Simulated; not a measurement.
# V3NiPb: a trial structure relaxed, part 2 of 4

Where does V3NiPb go from the start given, cubic perovskite type (Pm-3m, No. 221)?

DFT PBE, scalar-relativistic, plane waves, PAW. Earlier steps stand in the parts before.

### Step 3. A loose first relaxation

input.yaml

```yaml
crystal:
  lattice:
    - [4.2198990513, 0.0, 0.0]
    - [0.0, 4.2198990513, 0.0]
    - [0.0, 0.0, 4.2198990513]
  atoms:
    - { symbol: V, position: [0.0, 0.5, 0.5] }
    - { symbol: V, position: [0.5, 0.0, 0.5] }
    - { symbol: V, position: [0.5, 0.5, 0.0] }
    - { symbol: Ni, position: [0.0, 0.0, 0.0] }
    - { symbol: Pb, position: [0.5, 0.5, 0.5] }
basis:
  ecutwfc: 420
kpoints:
  mp_grid: { grid: [4, 4, 4] }
hamiltonian:
  xc: pbe
scf:
  occupations: { method: gaussian, width: 0.1 }
  lower_state_search: "off"
output:
  forces: true
  stress: true
  eigenvalues: true
relax:
  adjacent_minimum: "off"
  f_tol: 0.04
  max_steps: 70
  cell: { stress_tol: 0.4 }
```

The run is started by

```
$ dft run input.yaml --threads 1 --pin off --max-ram 2560MiB --backend cpu --events-out ev --progress --plain --runs-dir out
```

The program printed:

```text
Warning: RAYON_NUM_THREADS=1 ignored (pool sized by the plan → 1); use --threads N
Engine: dft, aarch64-unknown-linux-gnu
Pseudopotentials: kind: paw
Pseudopotential: V, paw, valence charge 13, recommended cutoff 420 eV (normal), V.paw
Pseudopotential: Ni, paw, valence charge 18, recommended cutoff 420 eV (normal), Ni.paw
Pseudopotential: Pb, paw, valence charge 14, recommended cutoff 420 eV (normal), Pb.paw
Functional definition: PBE
  parameter kappa = 0.804
  parameter beta = 0.06672455060314922
  exchange = pbe_x(kappa = kappa, mu = beta*pi^2/3)
  correlation = pbe_c(beta = beta)
Crystal: 5 atoms, lattice volume = 75.146 Å³
Basis set: ecut = 420 eV, 1419 PW (Γ), exchange–correlation on 60×60×60 points (8 copies of the dense FFT grid, shifted against one another)
Bands: 43, of which v1, the nominal top of the filled ones, is band 36 counted from 1 (35 counted from 0)
Symmetry: 48 space group operations
Space group: Pm-3m (ITA 221), of the structure as read, at distance tolerance 4.2e-5 Å
k-points: 10 of 64
Non-local potential: V, projectors of the file, l = 0: 3, l = 1: 2, l = 2: 3, l = 3: 1
Non-local potential: Ni, projectors of the file, l = 0: 3, l = 1: 2, l = 2: 3, l = 3: 1
Non-local potential: Pb, projectors of the file, l = 0: 2, l = 1: 2, l = 2: 2, l = 3: 2
PAW form: soft (Blöchl's): semilocal exchange-correlation on the pseudo side does not see the compensation charge
PAW one-centre angular grid: V, 590 points (default); XC on 64 Gauss nodes
PAW one-centre angular grid: Ni, 590 points (default); XC on 64 Gauss nodes
PAW one-centre angular grid: Pb, 590 points (default); XC on 64 Gauss nodes
Initial density: superposition of atomic densities (neutral atoms: chi_scale 0, normalization atom), corrected by the library's trained network
Initial wavefunctions: pseudopotential atomic-orbital guess
Functional: x = pbe(κ = 0.804, μ = 0.2195149727645171), c = pbe(β = 0.06672455060314922)
SCF iter   1: F=—  HF=-26464.658336 eV  |F-HF|=—  |Δ(HF+E_count)|=         —  Δρ=1.88e-2  dr2=1.76e-1  ethr=1.77e-3  ⟨swp⟩=7.1  Hψ=1726  notcnv=0
preconditioner: auto → Resta (q_TF=auto, 2.703 Å⁻¹)  ε∞=13.8  [insulator: Δε(μ)=0.131 eV  Ē_g=7.486 eV  σ=0.100 eV  W_gap=0.64  n_scr=26 (ndim 8)  ℏωp=26.8 eV  f_vac=0.000  D(μ)=4.88/eV (n_scr^D=56)  ε∞_Penn≈13.8]
SCF iter   2: F=—  HF=-26464.640047 eV  |F-HF|=—  |Δ(HF+E_count)|=   1.83e-2  Δρ=9.98e-3  dr2=4.68e-2  ethr=2.49e-4  ⟨swp⟩=2.6  Hψ=677  notcnv=0  defer=11
SCF iter   3: F=—  HF=-26464.633612 eV  |F-HF|=—  |Δ(HF+E_count)|=   6.43e-3  Δρ=2.76e-3  dr2=3.81e-3  ethr=6.60e-5  ⟨swp⟩=2.1  Hψ=603  notcnv=0  defer=11
SCF iter   4: F=—  HF=-26464.632911 eV  |F-HF|=—  |Δ(HF+E_count)|=   7.01e-4  Δρ=8.35e-4  dr2=4.22e-4  ethr=5.37e-6  ⟨swp⟩=3.5  Hψ=921  notcnv=0  defer=11
SCF iter   5: F=—  HF=-26464.632944 eV  |F-HF|=—  |Δ(HF+E_count)|=   3.29e-5  Δρ=3.10e-4  dr2=7.38e-5  ethr=5.94e-7  ⟨swp⟩=2.2  Hψ=585  notcnv=0  defer=11
SCF iter   6: F=—  HF=-26464.633009 eV  |F-HF|=—  |Δ(HF+E_count)|=   6.51e-5  Δρ=7.93e-5  dr2=3.77e-6  ethr=1.04e-7  ⟨swp⟩=2.1  Hψ=574  notcnv=0  defer=11
SCF iter   7: F=-26464.633009 eV  HF=-26464.633009 eV  |F-HF|=3.86e-8  |Δ(HF+E_count)|=   2.03e-7  Δρ=1.06e-5  dr2=7.20e-8  ethr=1.41e-10  ⟨swp⟩=9.7  Hψ=2446  notcnv=0
SCF 1 converged in 7 iterations: F = -26464.633009 eV  dr2 = 7.20e-8
relax step   1: F+E_penalty+E_count = -26464.63300865 eV  Δ(F+E_penalty+E_count) = +0.000e0 eV  max|allowed force component| = 3.574e-28 eV/Å  Δτ_max = 0.0000 Å  P = +81.404 GPa  Ω = 75.146 Å³  (7 SCF iters, dr2 threshold 1.00e-7 eV, accepted)
Crystal: 5 atoms, lattice volume = 86.681 Å³
Basis set: ecut = 420 eV, 1743 PW (Γ), exchange–correlation on 60×60×60 points (8 copies of the dense FFT grid, shifted against one another)
Initial density: handed on by an earlier stage of this run
Initial wavefunctions: those handed on with the density
SCF iter   1: F=—  HF=-26469.055350 eV  |F-HF|=—  |Δ(HF+E_count)|=         —  Δρ=6.55e-2  dr2=3.83e0  ethr=3.10e-3  ⟨swp⟩=8.5  Hψ=1907  notcnv=0
preconditioner: auto → Kerker (q_TF=auto, 2.639 Å⁻¹)  [metal: Δε(μ)=0.080 eV  Ē_g=7.308 eV  σ=0.100 eV  W_gap=0.40  n_scr=26 (ndim 8)  ℏωp=24.9 eV  f_vac=0.000  D(μ)=7.12/eV (n_scr^D=80)]
SCF iter   2: F=—  HF=-26468.889525 eV  |F-HF|=—  |Δ(HF+E_count)|=   1.66e-1  Δρ=2.03e-2  dr2=4.71e-1  ethr=3.10e-3  ⟨swp⟩=2.0  Hψ=584  notcnv=0  defer=10
preconditioner: auto → Resta (q_TF=auto, 2.639 Å⁻¹)  ε∞=13.0  [insulator: Δε(μ)=0.145 eV  Ē_g=7.179 eV  σ=0.100 eV  W_gap=0.70  n_scr=26 (ndim 8)  ℏωp=24.9 eV  f_vac=0.000  D(μ)=5.13/eV (n_scr^D=56)  ε∞_Penn≈13.0]
SCF iter   3: F=—  HF=-26468.859234 eV  |F-HF|=—  |Δ(HF+E_count)|=   3.03e-2  Δρ=2.82e-3  dr2=4.34e-3  ethr=6.64e-4  ⟨swp⟩=2.1  Hψ=551  notcnv=0  defer=10
SCF iter   4: F=—  HF=-26468.859035 eV  |F-HF|=—  |Δ(HF+E_count)|=   1.98e-4  Δρ=1.73e-3  dr2=1.68e-3  ethr=6.11e-6  ⟨swp⟩=2.7  Hψ=890  notcnv=0  defer=10
SCF iter   5: F=—  HF=-26468.859000 eV  |F-HF|=—  |Δ(HF+E_count)|=   3.50e-5  Δρ=6.66e-4  dr2=3.20e-4  ethr=2.37e-6  ⟨swp⟩=2.1  Hψ=698  notcnv=0  defer=10
SCF iter   6: F=—  HF=-26468.859286 eV  |F-HF|=—  |Δ(HF+E_count)|=   2.85e-4  Δρ=1.56e-4  dr2=2.40e-5  ethr=4.51e-7  ⟨swp⟩=2.3  Hψ=600  notcnv=0  defer=10
SCF iter   7: F=—  HF=-26468.859284 eV  |F-HF|=—  |Δ(HF+E_count)|=   1.86e-6  Δρ=1.02e-4  dr2=9.38e-6  ethr=3.38e-8  ⟨swp⟩=2.1  Hψ=600  notcnv=0  defer=10
SCF iter   8: F=-26468.859283 eV  HF=-26468.859284 eV  |F-HF|=3.18e-7  |Δ(HF+E_count)|=   2.38e-7  Δρ=2.53e-5  dr2=4.57e-7  ethr=7.04e-10  ⟨swp⟩=9.3  Hψ=2131  notcnv=0
SCF 2 converged in 8 iterations: F = -26468.859283 eV  dr2 = 4.57e-7
relax step   2: F+E_penalty+E_count = -26468.85928325 eV  Δ(F+E_penalty+E_count) = -4.226e0 eV  max|allowed force component| = 8.183e-29 eV/Å  Δτ_max = 0.0000 Å  P = +40.232 GPa  Ω = 86.681 Å³  energy of the carried Pulay correction = -6.020e-3 eV  (8 SCF iters, dr2 threshold 5.00e-7 eV, accepted)
Crystal: 5 atoms, lattice volume = 99.339 Å³
Basis set: ecut = 420 eV, 1935 PW (Γ), exchange–correlation on 60×60×60 points (8 copies of the dense FFT grid, shifted against one another)
SCF iter   1: F=—  HF=-26471.049476 eV  |F-HF|=—  |Δ(HF+E_count)|=         —  Δρ=5.11e-2  dr2=2.71e0  ethr=3.10e-3  ⟨swp⟩=8.8  Hψ=1836  notcnv=0
preconditioner: auto → Kerker (q_TF=auto, 2.580 Å⁻¹)  [metal: Δε(μ)=0.062 eV  Ē_g=6.832 eV  σ=0.100 eV  W_gap=0.34  n_scr=26 (ndim 8)  ℏωp=23.3 eV  f_vac=0.000  D(μ)=8.90/eV (n_scr^D=92)]
SCF iter   2: F=—  HF=-26470.953191 eV  |F-HF|=—  |Δ(HF+E_count)|=   9.63e-2  Δρ=1.77e-2  dr2=3.95e-1  ethr=3.10e-3  ⟨swp⟩=2.0  Hψ=549  notcnv=0  defer=3
SCF iter   3: F=—  HF=-26470.934201 eV  |F-HF|=—  |Δ(HF+E_count)|=   1.90e-2  Δρ=2.10e-3  dr2=3.00e-3  ethr=5.57e-4  ⟨swp⟩=1.2  Hψ=428  notcnv=0  defer=10
SCF iter   4: F=—  HF=-26470.934465 eV  |F-HF|=—  |Δ(HF+E_count)|=   2.65e-4  Δρ=1.76e-3  dr2=1.98e-3  ethr=4.22e-6  ⟨swp⟩=2.6  Hψ=785  notcnv=0  defer=10
SCF iter   5: F=—  HF=-26470.934486 eV  |F-HF|=—  |Δ(HF+E_count)|=   2.05e-5  Δρ=1.12e-3  dr2=1.02e-3  ethr=2.79e-6  ⟨swp⟩=2.0  Hψ=546  notcnv=0  defer=10
SCF iter   6: F=—  HF=-26470.934371 eV  |F-HF|=—  |Δ(HF+E_count)|=   1.14e-4  Δρ=4.05e-4  dr2=1.91e-4  ethr=1.44e-6  ⟨swp⟩=2.0  Hψ=530  notcnv=0  defer=10
SCF iter   7: F=—  HF=-26470.934739 eV  |F-HF|=—  |Δ(HF+E_count)|=   3.67e-4  Δρ=7.41e-5  dr2=6.29e-6  ethr=2.69e-7  ⟨swp⟩=1.5  Hψ=452  notcnv=0  defer=10
SCF iter   8: F=—  HF=-26470.934738 eV  |F-HF|=—  |Δ(HF+E_count)|=   1.78e-7  Δρ=2.43e-5  dr2=7.35e-7  ethr=8.85e-9  ⟨swp⟩=2.1  Hψ=600  notcnv=0  defer=10
SCF iter   9: F=-26470.934738 eV  HF=-26470.934738 eV  |F-HF|=2.77e-8  |Δ(HF+E_count)|=   6.59e-9  Δρ=7.59e-6  dr2=4.60e-8  ethr=7.04e-10  ⟨swp⟩=9.1  Hψ=1872  notcnv=0
SCF 3 converged in 9 iterations: F = -26470.934738 eV  dr2 = 4.60e-8
relax step   3: F+E_penalty+E_count = -26470.93473841 eV  Δ(F+E_penalty+E_count) = -2.075e0 eV  max|allowed force component| = 1.058e-28 eV/Å  Δτ_max = 0.0000 Å  P = +14.711 GPa  Ω = 99.339 Å³  energy of the carried Pulay correction = -1.172e-2 eV  (9 SCF iters, dr2 threshold 5.00e-7 eV, accepted)
[... 14 lines left out ...]
relax step   4: F+E_penalty+E_count = -26471.40289102 eV  Δ(F+E_penalty+E_count) = -4.682e-1 eV  max|allowed force component| = 2.961e-29 eV/Å  Δτ_max = 0.0000 Å  P = +2.437 GPa  Ω = 108.445 Å³  energy of the carried Pulay correction = -1.534e-2 eV  (9 SCF iters, dr2 threshold 5.00e-7 eV, accepted)
[... 12 lines left out ...]
relax step   5: F+E_penalty+E_count = -26471.41770053 eV  Δ(F+E_penalty+E_count) = -1.481e-2 eV  max|allowed force component| = 2.098e-28 eV/Å  Δτ_max = 0.0000 Å  P = -0.256 GPa  Ω = 110.774 Å³  energy of the carried Pulay correction = -1.621e-2 eV  (7 SCF iters, dr2 threshold 5.00e-7 eV, accepted)
[... 14 lines left out ...]
relax step   6: F+E_penalty+E_count = -26471.66206183 eV  Δ(F+E_penalty+E_count) = -2.444e-1 eV  max|allowed force component| = 1.632e-28 eV/Å  Δτ_max = 0.0000 Å  P = +3.834 GPa  Ω = 110.774 Å³  stress off target by 3.83e0 GPa  SCF on the basis re-selected at this cell (its energy is not comparable with the rows above)  (9 SCF iters)
[... 14 lines left out ...]
relax step   7: F+E_penalty+E_count = -26471.71543141 eV  Δ(F+E_penalty+E_count) = -5.337e-2 eV  max|allowed force component| = 2.030e-29 eV/Å  Δτ_max = 0.0000 Å  P = +1.327 GPa  Ω = 114.189 Å³  energy of the carried Pulay correction = -9.030e-4 eV  (8 SCF iters, dr2 threshold 5.00e-7 eV, accepted)
[... 11 lines left out ...]
relax step   8: F+E_penalty+E_count = -26471.72312702 eV  Δ(F+E_penalty+E_count) = -7.696e-3 eV  max|allowed force component| = 2.924e-29 eV/Å  Δτ_max = 0.0000 Å  P = +0.058 GPa  Ω = 116.160 Å³  energy of the carried Pulay correction = -1.607e-3 eV  (6 SCF iters, dr2 threshold 5.00e-7 eV, accepted)
iter 1 solved again at ethr=3.77e-7 eV; its pass at ethr=3.10e-3 eV (dr2=2.68e-4 eV) is discarded
SCF iter   1: F=—  HF=-26471.723009 eV  |F-HF|=—  |Δ(HF+E_count)|=         —  Δρ=4.05e-4  dr2=5.21e-6  ethr=3.77e-7  ⟨swp⟩=3.5  Hψ=2804  notcnv=0
preconditioner: auto → Kerker (q_TF=auto, 2.513 Å⁻¹)  [metal: Δε(μ)=0.036 eV  Ē_g=6.239 eV  σ=0.100 eV  W_gap=0.20  n_scr=26 (ndim 8)  ℏωp=21.5 eV  f_vac=0.000  D(μ)=11.15/eV (n_scr^D=146)]
SCF iter   2: F=—  HF=-26471.723932 eV  |F-HF|=—  |Δ(HF+E_count)|=   9.22e-4  Δρ=2.07e-4  dr2=1.88e-6  ethr=7.34e-9  ⟨swp⟩=2.1  Hψ=649  notcnv=0
SCF iter   3: F=—  HF=-26471.724267 eV  |F-HF|=—  |Δ(HF+E_count)|=   3.35e-4  Δρ=7.29e-6  dr2=4.59e-8  ethr=2.65e-9  ⟨swp⟩=2.1  Hψ=500  notcnv=0
SCF iter   4: F=—  HF=-26471.724267 eV  |F-HF|=—  |Δ(HF+E_count)|=   1.74e-7  Δρ=6.39e-6  dr2=4.55e-8  ethr=6.47e-11  ⟨swp⟩=2.4  Hψ=703  notcnv=0
SCF iter   5: F=—  HF=-26471.724267 eV  |F-HF|=—  |Δ(HF+E_count)|=   5.12e-9  Δρ=2.46e-6  dr2=7.92e-9  ethr=6.41e-11  ⟨swp⟩=2.0  Hψ=559  notcnv=0
SCF iter   6: F=—  HF=-26471.724267 eV  |F-HF|=—  |Δ(HF+E_count)|=   8.14e-9  Δρ=1.96e-6  dr2=3.99e-9  ethr=4.51e-12  ⟨swp⟩=5.1  Hψ=1550  notcnv=0
SCF iter   7: F=-26471.724267 eV  HF=-26471.724267 eV  |F-HF|=1.06e-9  |Δ(HF+E_count)|=   5.54e-9  Δρ=1.09e-6  dr2=9.89e-10  ethr=4.51e-12  ⟨swp⟩=4.1  Hψ=1243  notcnv=0
SCF 9 converged in 7 iterations: F = -26471.724267 eV  dr2 = 9.89e-10
relax step   9: F+E_penalty+E_count = -26471.72426670 eV  Δ(F+E_penalty+E_count) = -1.140e-3 eV  max|allowed force component| = 1.662e-29 eV/Å  Δτ_max = 0.0000 Å  P = +0.033 GPa  Ω = 116.160 Å³  stress off target by 3.30e-2 GPa  SCF on the basis re-selected at this cell (its energy is not comparable with the rows above)  (7 SCF iters)
basis re-selected at this cell: Δ(F+E_penalty+E_count) = -1.140e-3 eV, ΔP = -0.025 GPa vs the last step (what re-selecting the basis moved, of the pressure what is left beyond the Pulay correction that the steps carried, after the strain that the cell walked since its last selection, with what the two solves' SCF thresholds leave and, on support functions, any second-order correction that the steps lacked; it is no measure of the basis error at this ecutwfc). This SCF's stress stands 3.30e-2 GPa from its target on what of the cell is left free (relax.cell.stress_tol is 4.00e-1 GPa) and its largest allowed force component is 1.66e-29 eV/Å (relax.f_tol is 4.00e-2 eV/Å): within both
SCF converged after 7 iterations
Free energy (F): -26471.724267 eV
Harris-Foulkes:  -26471.724267 eV  (|F-HF|=1.06e-9)
Internal energy: -26471.668530 eV  (E = F + TS)
E sigma→0 (E₀):  -26471.696399 eV
Entropy (-TS):   -0.055736 eV (-11.147 meV/atom)
Fermi energy:    9.110627 eV
--- Per-component energies (eV) ---
  E_band       = -1229.548516
  E_kinetic    = 1571.232482
  E_local      = -9950.759057  (includes V_loc(G=0)·N_el)
  E_nonlocal   = 870.053165
  E_hartree    = 4242.134703
  E_xc         = -683.597113
  E_vxc        = -720.191842  (∫ρ·V_xc dr)
  E_paw        = -15391.542845  (= ΣΔE_a)
  E_vpaw       = -1484.151973  (= ΣTr[D̂ρ^β])
  E_aug_tail   = 0.001280  (compensation charges beyond the density's cutoff)
  E_ewald      = -7129.191146
  E_smearing   = -0.055736  (= −TS)
  E_closure    = -0.000000  (closes the sum)
  Σ components = -26471.724267   (vs F -26471.724267, Δ=0.00e0)
--- Forces (eV/Å), atoms counted from 1 ---
  atom   1  V     -0.00000000     0.00000000    -0.00000000
  atom   2  V      0.00000000    -0.00000000     0.00000000
  atom   3  V      0.00000000     0.00000000     0.00000000
  atom   4  Ni     0.00000000    -0.00000000    -0.00000000
  atom   5  Pb     0.00000000     0.00000000     0.00000000
  max |Σ_I F_I| component: 3.26e-29 eV/Å
--- Stress (GPa, compression-positive) ---
        0.033038      -0.000000       0.000000
       -0.000000       0.033038      -0.000000
        0.000000      -0.000000       0.033038
  P = ⅓ Tr σ = 0.0330 GPa (0.330 kbar)
--- Band table (eV; the first three rows and the last of 10) ---
  k-point 0: bands = ["-93.0661", "-55.3163", "-55.3095", "-55.3095", "-53.4773", "-53.4773", "-53.4773", "-29.2034", "-29.2034", "-29.2034", "-29.1882", "-29.1882", "-29.1882", "-29.1342", "-29.1342", "-29.1342", "-8.1481", "-8.1481", "-7.7909", "-7.7909", "-7.7909", "-1.2827", "5.8849", "7.8304", "7.8304", "8.0633", "8.0633", "8.0633", "8.1674", "8.1674", "8.1674", "8.7856", "8.7856", "8.7856", "9.1442", "9.1442", "9.8110", "9.8110", "9.8110", "10.0887", "10.0887", "10.1989", "10.1989"]
  k-point 1: bands = ["-93.0661", "-55.3153", "-55.3100", "-55.3095", "-53.4773", "-53.4773", "-53.4773", "-29.2006", "-29.2006", "-29.2006", "-29.1894", "-29.1894", "-29.1883", "-29.1497", "-29.1362", "-29.1362", "-8.1478", "-8.0626", "-7.7906", "-7.7791", "-7.7791", "-1.0388", "5.7130", "7.1240", "7.5576", "7.5576", "7.9805", "8.0819", "8.1553", "8.4284", "8.4284", "8.7048", "8.8068", "8.8068", "8.9996", "9.2117", "9.7117", "9.7368", "9.7368", "9.7700", "10.0371", "10.1107", "10.1992"]
  k-point 2: bands = ["-93.0661", "-55.3141", "-55.3107", "-55.3095", "-53.4773", "-53.4773", "-53.4773", "-29.1964", "-29.1964", "-29.1946", "-29.1918", "-29.1918", "-29.1884", "-29.1683", "-29.1382", "-29.1382", "-8.1474", "-7.9771", "-7.7903", "-7.7671", "-7.7671", "-0.7396", "5.0144", "7.2860", "7.2860", "7.6407", "7.6499", "8.1473", "8.3018", "8.5675", "8.5907", "8.6165", "8.6165", "8.6773", "8.6773", "9.3751", "9.3814", "9.6416", "9.6416", "9.7313", "9.7605", "10.0900", "10.1995"]
  k-point 9: bands = ["-93.0661", "-55.3107", "-55.3107", "-55.3107", "-53.4773", "-53.4773", "-53.4773", "-29.2109", "-29.2109", "-29.2109", "-29.2098", "-29.1732", "-29.1732", "-29.1732", "-29.1474", "-29.1474", "-7.8798", "-7.8798", "-7.7430", "-7.7430", "-7.7430", "0.4212", "5.2755", "5.2755", "5.2755", "7.2850", "8.2485", "8.2485", "8.2485", "8.5068", "8.5068", "8.9324", "8.9324", "8.9324", "9.2936", "9.2936", "9.2936", "9.4774", "9.4774", "9.4774", "9.9291", "9.9291", "10.1389"]
--- Relaxed structure (7 steps of the walk, 7 accepted, 2 SCFs on fresh bases) ---
  F+E_penalty+E_count = -26471.72426670 eV   max|allowed force component| = 1.662e-29 eV/Å   (the final SCF, on the basis selected at the relaxed cell)
  cell:  # Å, volume = 116.1601 Å³
    - [4.879241643851339, 5.874337102509243e-33, -5.1358131850326295e-34]
    - [6.644709080264138e-33, 4.879241643851339, 2.5679065925163143e-34]
    - [-5.1358131850326295e-34, 0.0, 4.879241643851339]
  atoms:
    - { symbol: V, position: [-2.373240589180883e-34, 0.5, 0.5] }
    - { symbol: V, position: [0.5, 1.1257679717944913e-34, 0.5] }
    - { symbol: V, position: [0.5, 0.5, 6.085232279912106e-36] }
    - { symbol: Ni, position: [5.423463269530903e-34, -9.660306244434403e-35, -3.1947469469791117e-35] }
    - { symbol: Pb, position: [0.5, 0.5, 0.5] }
```

It took 56 s on 1 thread of Arm Neoverse N1, shared host; peak memory 0.42 GiB.

Relaxation path:

| step | E - E(step 1) (eV/cell) | largest force component (eV/Å) | pressure (GPa) | volume (Å³) |
| --- | --- | --- | --- | --- |
| 1 | 0.0000 | 0.0000 | 81.40 | 75.15 |
| 2 | -4.2263 | 0.0000 | 40.23 | 86.68 |
| 3 | -6.3017 | 0.0000 | 14.71 | 99.34 |
| 4 | -6.7699 | 0.0000 | 2.44 | 108.45 |
| 5 | -6.7847 | 0.0000 | -0.26 | 110.77 |
| 6 | -7.0291 | 0.0000 | 3.83 | 110.77 |
| 7 | -7.0824 | 0.0000 | 1.33 | 114.19 |
| 8 | -7.0901 | 0.0000 | 0.06 | 116.16 |
| 9 | -7.0913 | 0.0000 | 0.03 | 116.16 |

Step 1 is the start. Steps 6, 9 each repeat the geometry before them on a plane-wave basis chosen anew, so the energy can jump there without any move.

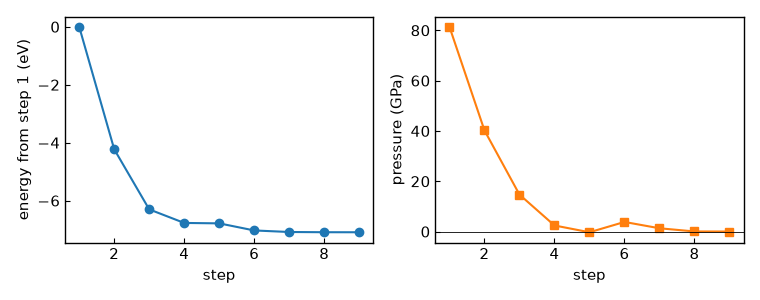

Energy and pressure along the relaxation.

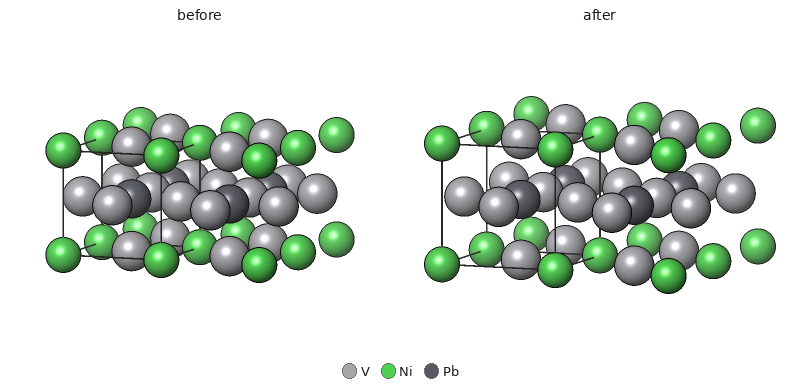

Before and after, at one scale.

|  | before | after | change |
| --- | --- | --- | --- |
| a (Å) | 4.220 | 4.879 | +15.6 % |
| b (Å) | 4.220 | 4.879 | +15.6 % |
| c (Å) | 4.220 | 4.879 | +15.6 % |
| volume (Å³/atom) | 15.03 | 23.23 | +54.6 % |
| shortest distance (Å) | 2.110 | 2.440 | +15.6 % |
| space group (0.01 Å) | Pm-3m | Pm-3m | same |

Forces and stress were held to the start's 48 operations: a distortion of lower symmetry was not tested.

(Part 2 of 4 ends here.)
